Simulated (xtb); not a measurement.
Frequency calculation, with input and output: C$_{2}$H$_{7}$GaN (part 1 of 2)

- system: C$_{2}$H$_{7}$GaN, multiplicity 2
- method: GFN2-xTB (xtb 6.7.1)

The geometry was optimised with GFN2-xTB.

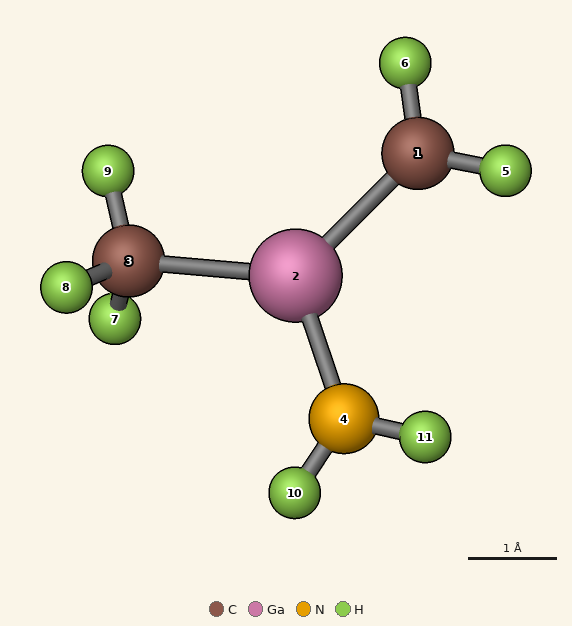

Fig. 1: The structure (ball-and-stick view, seen at a tilt; atoms are numbered from 1 in the order of the input). Sticks mark near contacts. Bond lengths as drawn: C–Ga 1.97 to 2.02 Å, C–H 1.08 to 1.09 Å, Ga–N 1.82 Å and H–N 1.01 Å.

Input file (struc.tmol):
```
$coord
     -2.098087327127      3.316885088466     -0.477174743729  c
     -0.091235977297      0.196512619700     -0.205715585927  ga
      0.699482125030     -1.854652807753      2.920231574907  c
      1.170817615034     -0.899755299718     -3.218090206670  n
     -2.410288980176      4.273502247274     -2.263362773987  h
     -2.994478914343      4.248236608987      1.112632947657  h
     -0.081787346674     -3.758967618061      2.745186243983  h
      2.743466593209     -2.035121652654      3.158601628267  h
     -0.081900730241     -0.985170920551      4.620890600764  h
      2.245448170325     -2.459346270372     -3.487319487646  h
      0.898356902386     -0.042103098057     -4.906088067492  h
$end
```

File input.inp:
```
$symmetry
   desy=0.01
$end
```

Machine: 1 thread of Intel Xeon @ 2.70GHz, 189 GiB of memory available, shared host.

Command:
```bash
xtb struc.tmol -I input.inp -u 1 --hess > struc.out 2> xtb.err
```

Output:
```
* xtb version 6.7.1
   ID    Z sym.   atoms
    1    6 c      1, 3
    2   31 ga     2
    3    7 n      4
    4    1 h      5-11

           -------------------------------------------------
          |                Calculation Setup                |
           -------------------------------------------------

          program call               : xtb struc.tmol -I input.inp -u 1 --hess
          coordinate file            : struc.tmol
          omp threads                :                     1

           -------------------------------------------------
          |                 G F N 2 - x T B                 |
           -------------------------------------------------

      * Hamiltonian:
        H0-scaling (s, p, d)           1.850000    2.230000    2.230000
        zeta-weighting                 0.500000
      * Dispersion:
        s8                             2.700000
        a1                             0.520000
        a2                             5.000000
        s9                             5.000000
      * Repulsion:
        kExp                           1.500000    1.000000
        rExp                           1.000000
      * Coulomb:
        alpha                          2.000000
        third order                    shell-resolved
        anisotropic                    true
        a3                             3.000000
        a5                             4.000000
        cn-shift                       1.200000
        cn-exp                         4.000000
        max-rad                        5.000000

          ...................................................
          :                      SETUP                      :
          :.................................................:
          :  # basis functions                  29          :
          :  # atomic orbitals                  28          :
          :  # shells                           16          :
          :  # electrons                        23          :
          :  max. iterations                   250          :
          :  Hamiltonian                  GFN2-xTB          :
          :  restarted?                      false          :
          :  GBSA solvation                  false          :
          :  PC potential                    false          :
          :  electronic temp.          300.0000000     K    :
          :  accuracy                    1.0000000          :
          :  -> integral cutoff          0.2500000E+02      :
          :  -> integral neglect         0.1000000E-07      :
          :  -> SCF convergence          0.1000000E-05 Eh   :
          :  -> wf. convergence          0.1000000E-03 e    :
          :  Broyden damping             0.4000000          :
          :  net charge                          0          :
          :  unpaired electrons                  1          :
          ...................................................

 iter      E             dE          RMSdq      gap      omega  full diag
   1    -11.9660845 -0.119661E+02  0.107E+01    3.48       0.0  T
   2    -11.9892370 -0.231525E-01  0.651E+00    3.66       1.0  T
   3    -11.7087708  0.280466E+00  0.470E+00    3.87       1.0  T
   4    -11.9482851 -0.239514E+00  0.333E+00    2.76       1.0  T
   5    -11.9750913 -0.268062E-01  0.176E+00    3.17       1.0  T
   6    -11.9884712 -0.133799E-01  0.110E+00    3.48       1.0  T
   7    -11.9897446 -0.127334E-02  0.978E-01    3.53       1.0  T
   8    -11.9893951  0.349516E-03  0.101E+00    3.51       1.0  T
   9    -11.9933412 -0.394613E-02  0.286E-01    3.75       1.0  T
  10    -11.9935971 -0.255907E-03  0.141E-01    3.79       1.0  T
  11    -11.9936291 -0.319870E-04  0.399E-02    3.82       1.0  T
  12    -11.9936341 -0.504266E-05  0.792E-03    3.81       3.8  T
  13    -11.9936341  0.710032E-07  0.691E-03    3.81       4.4  T
  14    -11.9936343 -0.262847E-06  0.182E-03    3.81      16.6  T
  15    -11.9936343 -0.560095E-08  0.911E-04    3.81      33.1  T
  16    -11.9936343 -0.420724E-08  0.375E-04    3.81      80.5  T

   *** convergence criteria satisfied after 16 iterations ***

         #    Occupation            Energy/Eh            Energy/eV
      -------------------------------------------------------------
         1        2.0000           -0.5874132             -15.9843
       ...           ...                  ...                  ...
         6        2.0000           -0.4714703             -12.8294
         7        2.0000           -0.4681046             -12.7378
         8        2.0000           -0.4670048             -12.7078
         9        2.0000           -0.4217306             -11.4759
        10        2.0000           -0.3920535             -10.6683
        11        2.0000           -0.3738870             -10.1740
        12        1.0000           -0.3459496              -9.4138 (HOMO)
        13                         -0.2059863              -5.6052 (LUMO)
        14                         -0.1045234              -2.8442
        15                          0.0208689               0.5679
        16                          0.0674395               1.8351
        17                          0.0722062               1.9648
       ...                                ...                  ...
        28                          1.1844684              32.2310
      -------------------------------------------------------------
                  HL-Gap            0.1399633 Eh            3.8086 eV
             Fermi-level           -0.3179431 Eh           -8.6517 eV

 SCC (total)                   0 d,  0 h,  0 min,  0.011 sec
 SCC setup                      ...        0 min,  0.000 sec (  1.466%)
 Dispersion                     ...        0 min,  0.000 sec (  0.935%)
 classical contributions        ...        0 min,  0.000 sec (  0.298%)
 integral evaluation            ...        0 min,  0.001 sec ( 13.983%)
 iterations                     ...        0 min,  0.006 sec ( 55.284%)
 molecular gradient             ...        0 min,  0.003 sec ( 25.722%)
 printout                       ...        0 min,  0.000 sec (  2.136%)

         :::::::::::::::::::::::::::::::::::::::::::::::::::::
         ::                     SUMMARY                     ::
         :::::::::::::::::::::::::::::::::::::::::::::::::::::
         :: total energy             -11.852400789436 Eh    ::
         :: gradient norm              0.000035685368 Eh/a0 ::
         :: HOMO-LUMO gap              3.808595821370 eV    ::
         ::.................................................::
         :: SCC energy               -11.993622461213 Eh    ::
         :: -> isotropic ES            0.025966563079 Eh    ::
         :: -> anisotropic ES          0.001273062716 Eh    ::
         :: -> anisotropic XC          0.006757122919 Eh    ::
         :: -> dispersion             -0.004789717195 Eh    ::
         :: repulsion energy           0.141221671778 Eh    ::
         :: add. restraining           0.000000000000 Eh    ::
         :: total charge              -0.000000000000 e     ::
         :::::::::::::::::::::::::::::::::::::::::::::::::::::

           -------------------------------------------------
          |                Numerical Hessian                |
           -------------------------------------------------
step length          :   0.00500
SCC accuracy         :   0.30000
Hessian scale factor :   1.00000
frozen atoms in %    :   0.00000    0
RMS gradient         :   0.00004
estimated CPU  time      0.01 min

writing file <hessian>.

 projected vibrational frequencies (cm⁻¹)
eigval :       -0.00    -0.00     0.00     0.00     0.00     0.00
eigval :       25.24   114.79   125.74   141.94   164.99   261.81
eigval :      280.29   365.98   466.43   486.42   564.49   580.44
eigval :      593.73   623.47   658.35  1261.45  1330.54  1438.43
eigval :     1444.33  1472.31  2942.91  2943.78  2956.72  2988.23
eigval :     3028.16  3391.14  3419.40
           -------------------------------------------------
          |                Property Printout                |
           -------------------------------------------------

    * Orbital Energies and Occupations

         #    Occupation            Energy/Eh            Energy/eV
      -------------------------------------------------------------
         1        2.0000           -0.5874130             -15.9843
         2        2.0000           -0.5769185             -15.6988
         3        2.0000           -0.5679748             -15.4554
         4        2.0000           -0.5267332             -14.3331
         5        2.0000           -0.4975893             -13.5401
         6        2.0000           -0.4714728             -12.8294
         7        2.0000           -0.4681052             -12.7378
         8        2.0000           -0.4670066             -12.7079
         9        2.0000           -0.4217296             -11.4758
        10        2.0000           -0.3920554             -10.6684
        11        2.0000           -0.3738820             -10.1738
        12        1.0000           -0.3459537              -9.4139 (HOMO)
        13                         -0.2059871              -5.6052 (LUMO)
        14                         -0.1045242              -2.8442
        15                          0.0208689               0.5679
        16                          0.0674396               1.8351
        17                          0.0722074               1.9649
        18                          0.0910868               2.4786
        19                          0.0925774               2.5192
        20                          0.1772071               4.8221
        21                          0.1898839               5.1670
        22                          0.2043697               5.5612
        23                          0.2125945               5.7850
       ...                                ...                  ...
        28                          1.1844685              32.2310
      -------------------------------------------------------------
                  HL-Gap            0.1399666 Eh            3.8087 eV
             Fermi-level           -0.3179441 Eh           -8.6517 eV

     #   Z          covCN         q      C6AA      α(0)
     1   6 c        2.715    -0.115    30.877     9.096
     2  31 ga       2.529    -0.042   219.900    33.255
     3   6 c        3.629    -0.135    23.561     6.991
     4   7 n        2.528    -0.364    29.424     8.056
     5   1 h        0.925     0.072     2.061     2.245
     6   1 h        0.925     0.063     2.166     2.302
     7   1 h        0.924     0.062     2.174     2.306
     8   1 h        0.924     0.063     2.168     2.302
     9   1 h        0.924     0.060     2.205     2.322
    10   1 h        0.860     0.166     1.295     1.782
    11   1 h        0.860     0.170     1.275     1.769

 Mol. C6AA /au·bohr⁶  :       1578.907280
 Mol. C8AA /au·bohr⁸  :      71998.594741
 Mol. α(0) /au        :         72.425327

Wiberg/Mayer (AO) data.
largest (>0.10) Wiberg bond orders for each atom
```
